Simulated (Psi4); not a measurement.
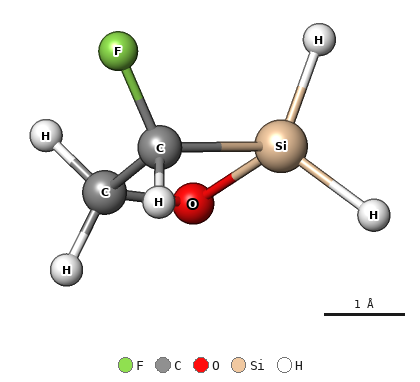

**Figure 1.** The input geometry (ball-and-stick view, seen at a tilt).

# Run report: C2H5FOSi, single-point calculation

The run: single-point calculation of C2H5FOSi. Method and program: B3LYP/6-311+G**, RKS (Psi4 1.11).

The geometry comes from this level: PBE0-D4/def2-TZVP.

### Input (calc.py)
```python
import psi4

psi4.set_memory(1600000000)
psi4.set_num_threads(1)
psi4.core.set_output_file('c2h5fosi.out', False)

m = psi4.geometry("""
0 1
F     -1.820400    -0.327800    -0.810900
C     -0.876100    -0.083100     0.166900
C      0.290700    -1.089800     0.153300
O      1.429900    -0.216400    -0.011900
Si     0.510300     1.162100    -0.206800
H     -1.390500    -0.023800     1.127800
H      0.197300    -1.773400    -0.695500
H      0.400800    -1.665100     1.076000
H      0.820800     2.228700     0.780400
H      0.520200     1.737300    -1.576300
symmetry c1
""")

psi4.set_options({
    'basis': '6-311+G**',
    'puream': True,
    'scf_type': 'pk',
    'dft_radial_points': 50,
    'dft_spherical_points': 194,
})

e, wfn = psi4.energy('B3LYP', return_wfn=True)
print(f'total energy {e:.8f} hartree = {e * 27.211386:.5f} eV')
for k, v in sorted(psi4.core.scalar_variables().items()):
    print(f'{k:45s} {v:18.10f}')
```

Launch command:
```bash
python calc.py
```

### What the program printed
```
=> Loading Basis Set <=

    Name: 6-311+G**
    Role: ORBITAL
    Keyword: BASIS

         ---------------------------------------------------------
                                   SCF
                              RKS Reference
                        1 Threads,   1525 MiB Core
         ---------------------------------------------------------

  ==> Geometry <==

    Molecular point group: c1
    Full point group: C1

    Geometry (in Angstrom), charge = 0, multiplicity = 1:

       Center              X                  Y                   Z               Mass
    ------------   -----------------  -----------------  -----------------  -----------------
         F           -1.777916867013    -0.428396838852    -0.628077331413    18.998403162730
         C           -0.833616867013    -0.183696838852     0.349722668587    12.000000000000
         C            0.333183132987    -1.190396838852     0.336122668587    12.000000000000
         O            1.472383132987    -0.316996838852     0.170922668587    15.994914619570
         SI           0.552783132987     1.061503161148    -0.023977331413    27.976926534650
         H           -1.348016867013    -0.124396838852     1.310622668587     1.007825032230
         H            0.239783132987    -1.873996838852    -0.512677331413     1.007825032230
         H            0.443283132987    -1.765696838852     1.258822668587     1.007825032230
         H            0.863283132987     2.128103161148     0.963222668587     1.007825032230
         H            0.562683132987     1.636703161148    -1.393477331413     1.007825032230

  Running in c1 symmetry.

  Rotational constants: A =      0.22962  B =      0.12080  C =      0.08882 [cm^-1]
  Rotational constants: A =   6883.90128  B =   3621.63066  C =   2662.63020 [MHz]
  Nuclear repulsion =  240.117748317591975

  Charge       = 0
  Multiplicity = 1
  Electrons    = 48
  Nalpha       = 24
  Nbeta        = 24

  ==> Algorithm <==

  SCF Algorithm Type is PK.
  DIIS enabled.
  MOM disabled.
  Fractional occupation disabled.
  Guess Type is SAD.
  Energy threshold   = 1.00e-06
  Density threshold  = 1.00e-06
  Integral threshold = 1.00e-12

  ==> Primary Basis <==

  Basis Set: 6-311+G**
    Blend: 6-311+G**
    Number of shells: 74
    Number of basis functions: 148
    Number of Cartesian functions: 153
    Spherical Harmonics?: true
    Max angular momentum: 2

  ==> DFT Potential <==

   => LibXC <=

    Version 7.1.2

   => Composite Functional: B3LYP <=

    B3LYP Hyb-GGA Exchange-Correlation Functional

    Deriv               =              1
    GGA                 =           TRUE
    Meta                =          FALSE

    Exchange Hybrid     =           TRUE
    MP2 Hybrid          =          FALSE

   => Exchange Functionals <=

    0.0800   Slater exchange
    0.7200         Becke 88

   => Exact (HF) Exchange <=

    0.2000               HF

   => Correlation Functionals <=

    0.1900   Vosko, Wilk & Nusair (VWN5_RPA)
    0.8100   Lee, Yang & Parr

   => LibXC Density Thresholds  <==

    XC_HYB_GGA_XC_B3LYP:  1.00E-15

   => Molecular Quadrature <=

    Radial Scheme          =       TREUTLER
    Pruning Scheme         =           NONE
    Nuclear Scheme         =       TREUTLER

    Blocking Scheme        =         OCTREE
    BS radius alpha        =              1
    Pruning alpha          =              1
    Radial Points          =             50
    Spherical Points       =            194
    Total Points           =          93842
    Total Blocks           =            790
    Max Points             =            256
    Max Functions          =            143
    Weights Tolerance      =       1.00E-15

  ==> Integral Setup <==

  Using integral reordering PK algorithm.
  Sizing the integral batches needed.
  Building batch lookup table.
   Calculation information:
      Number of atoms:                  10
      Number of AO shells:              74
      Number of primitives:            131
      Number of atomic orbitals:       153
      Number of basis functions:       148

      Integral cutoff                 1.00e-12
      Number of threads:                 1

	Batch   1 pq = [       0,   11026] index = [             0,60791851] size =     60791851
  Task number: 3
  Buffer size: 30375000
  Buffer per thread: 2
  We computed 3469932 shell quartets total.
  Whereas there are 3851700 unique shell quartets.

  ==> DiskJK: Disk-Based J/K Matrices <==

    J tasked:                  Yes
    K tasked:                  Yes
    wK tasked:                  No
    Memory [MiB]:             1029
    Schwarz Cutoff:          1E-12

  Cached 33.4% of DFT collocation blocks in 0.108 [GiB].

  Minimum eigenvalue in the overlap matrix is 1.0380386618E-04.
  Reciprocal condition number of the overlap matrix is 1.0342420379E-05.
    Using symmetric orthogonalization.

  ==> Pre-Iterations <==

  SCF Guess: Superposition of Atomic Densities via on-the-fly atomic UHF (no occupation information).

   -------------------------
    Irrep   Nso     Nmo
   -------------------------
     A        148     148
   -------------------------
    Total     148     148
   -------------------------

  ==> Iterations <==

                        Total Energy        Delta E     RMS |[F,P]|

   @RKS iter SAD:  -543.48163499810300   -5.43482e+02   0.00000e+00
   @RKS iter   1:  -543.54673532208733   -6.51003e-02   5.88788e-03 DIIS/ADIIS
   @RKS iter   2:  -543.03567160347598    5.11064e-01   9.25334e-03 DIIS/ADIIS
   @RKS iter   3:  -543.84989975411372   -8.14228e-01   1.67288e-03 DIIS/ADIIS
   @RKS iter   4:  -543.86784548372191   -1.79457e-02   6.75472e-04 DIIS/ADIIS
   @RKS iter   5:  -543.87163756311031   -3.79208e-03   1.43726e-04 DIIS/ADIIS
   @RKS iter   6:  -543.87181209889980   -1.74536e-04   4.12038e-05 DIIS
   @RKS iter   7:  -543.87182313982544   -1.10409e-05   1.42009e-05 DIIS
   @RKS iter   8:  -543.87182451632839   -1.37650e-06   2.59616e-06 DIIS
   @RKS iter   9:  -543.87182457386734   -5.75390e-08   4.07659e-07 DIIS
  Energy and wave function converged.

  ==> Post-Iterations <==

   Electrons on quadrature grid:
      Ntotal   =   47.9999350654 ; deviation = -6.493e-05

    Orbital Energies [Eh]
    ---------------------

    Doubly Occupied:

       1A    -66.134099     2A    -24.677229     3A    -19.127224
       4A    -10.251582     5A    -10.241053     6A     -5.306497
       7A     -3.666105     8A     -3.664177     9A     -3.663343
      10A     -1.211965    11A     -1.036044    12A     -0.750944
      13A     -0.646825    14A     -0.550793    15A     -0.529195
      16A     -0.491161    17A     -0.479767    18A     -0.450897
      19A     -0.424704    20A     -0.401401    21A     -0.375987
      22A     -0.326516    23A     -0.302537    24A     -0.293025

    Virtual:

      25A     -0.032771    26A     -0.002775    27A      0.011969
      28A      0.017937    29A      0.027907    30A      0.039238
      31A      0.048178    32A      0.062725    33A      0.064256
      34A      0.073525    35A      0.085003    36A      0.097620
      37A      0.106045    38A      0.118525    39A      0.126728
      40A      0.149115    41A      0.173853    42A      0.191683
      43A      0.207101    44A      0.212718    45A      0.220141
      46A      0.231173    47A      0.242795    48A      0.248385
      49A      0.264949    50A      0.273794    51A      0.294538
      52A      0.312633    53A      0.313555    54A      0.333896
      55A      0.340260    56A      0.386571    57A      0.395312
      58A      0.417820    59A      0.421265    60A      0.456520
      61A      0.471847    62A      0.526137    63A      0.533729
      64A      0.546336    65A      0.605369    66A      0.617951
      67A      0.624495    68A      0.636954    69A      0.660691
      70A      0.692762    71A      0.750348    72A      0.791262
      73A      0.842496    74A      0.878322    75A      0.938701
      76A      1.031899    77A      1.055335    78A      1.092352
      79A      1.129631    80A      1.143079    81A      1.207059
      82A      1.212139    83A      1.258282    84A      1.283241
      85A      1.351968    86A      1.401613    87A      1.417372
      88A      1.453613    89A      1.457250    90A      1.466062
      91A      1.516856    92A      1.534161    93A      1.547965
      94A      1.572564    95A      1.608143    96A      1.618182
      97A      1.656702    98A      1.683699    99A      1.750262
     100A      1.787527   101A      1.845021   102A      1.890881
     103A      1.927685   104A      1.953991   105A      2.055247
     106A      2.062561   107A      2.105632   108A      2.139196
     109A      2.215878   110A      2.405415   111A      2.477725
     112A      2.532370   113A      2.571083   114A      2.603721
     115A      2.647504   116A      2.703211   117A      2.759351
     118A      2.778821   119A      2.904852   120A      2.952850
     121A      3.015029   122A      3.135040   123A      3.165071
     124A      3.270231   125A      3.320234   126A      3.756759
     127A      3.784865   128A      3.804726   129A      3.932772
     130A      3.999476   131A      4.024817   132A      4.206926
     133A      4.802832   134A      5.035153   135A      5.096193
     136A      5.451571   137A      5.741647   138A      6.335610
     139A      6.361475   140A      6.615361   141A     11.368849
     142A     11.405082   143A     11.526076   144A     23.710658
     145A     23.810591   146A     49.921938   147A     66.791785
     148A    141.169942

    Final Occupation by Irrep:
              A
    DOCC [    24 ]
    NA   [    24 ]
    NB   [    24 ]

  @RKS Final Energy:  -543.87182457386734

   => Energetics <=

    Nuclear Repulsion Energy =            240.1177483175919747
    One-Electron Energy =               -1227.4392896650313105
    Two-Electron Energy =                 486.1072522044620428
    DFT Exchange-Correlation Energy =     -42.6575354308901069
    Empirical Dispersion Energy =           0.0000000000000000
    VV10 Nonlocal Energy =                  0.0000000000000000
    Total Energy =                       -543.8718245738673431

Computation Completed

Properties will be evaluated at   0.000000,   0.000000,   0.000000 [a0]

Properties computed using the SCF density matrix

 Multipole Moments:

 ------------------------------------------------------------------------------------
     Multipole            Electronic (a.u.)      Nuclear  (a.u.)        Total (a.u.)
 ------------------------------------------------------------------------------------

 L = 1.  Multiply by 2.5417464519 to convert [e a0] to [Debye]
 Dipole X            :         -2.5518585            2.4097606           -0.1420979
 Dipole Y            :         -0.2253672            0.4264200            0.2010528
 Dipole Z            :         -1.6340922            2.1176046            0.4835124
 Magnitude           :                                                    0.5425848

 ------------------------------------------------------------------------------------

	total time  =         15 seconds =       0.25 minutes
```

### Standard output
```
total energy -543.87182457 hartree = -14799.50615 eV
CURRENT ENERGY                                   -543.8718245739
CURRENT REFERENCE ENERGY                         -543.8718245739
DD SOLVATION ENERGY                                 0.0000000000
DFT FUNCTIONAL TOTAL ENERGY                      -543.8718245739
DFT TOTAL ENERGY                                 -543.8718245739
DFT VV10 ENERGY                                     0.0000000000
DFT XC ENERGY                                     -42.6575354309
GRID ELECTRONS ALPHA                               23.9999675327
GRID ELECTRONS BETA                                23.9999675327
GRID ELECTRONS TOTAL                               47.9999350654
NUCLEAR REPULSION ENERGY                          240.1177483176
ONE-ELECTRON ENERGY                             -1227.4392896650
PCM POLARIZATION ENERGY                             0.0000000000
PE ENERGY                                           0.0000000000
SCF ITERATION ENERGY                             -543.8718245739
SCF ITERATIONS                                      9.0000000000
SCF TOTAL ENERGY                                 -543.8718245739
TWO-ELECTRON ENERGY                               486.1072522045
XC GRID RADIAL POINTS                              50.0000000000
XC GRID SPHERICAL POINTS                          194.0000000000
XC GRID TOTAL POINTS                            93842.0000000000
```

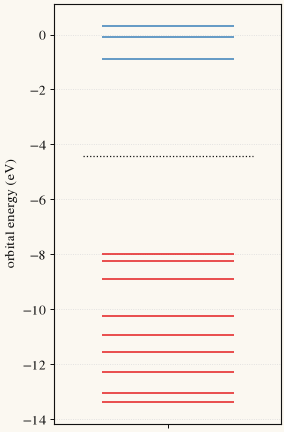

**Figure 2.** Orbital energies near the frontier; the dotted line parts filled from empty levels, and levels within 0.02 eV of each other stand side by side. Highest filled −7.97 eV, lowest empty −0.89 eV, 7.08 eV apart.

### Summary

| quantity | value |
| --- | --- |
| outcome | converged |
| total energy | −543.871825 hartree |
| basis functions | 148 |
| HOMO | −7.97 eV |
| LUMO | −0.89 eV |
| dipole moment | 1.38 D |
| hardware | 1 thread of Intel Xeon (Granite Rapids), 12 GiB of memory available, shared host |
| wall time | 16 s |
| peak memory | 1.2 GiB |
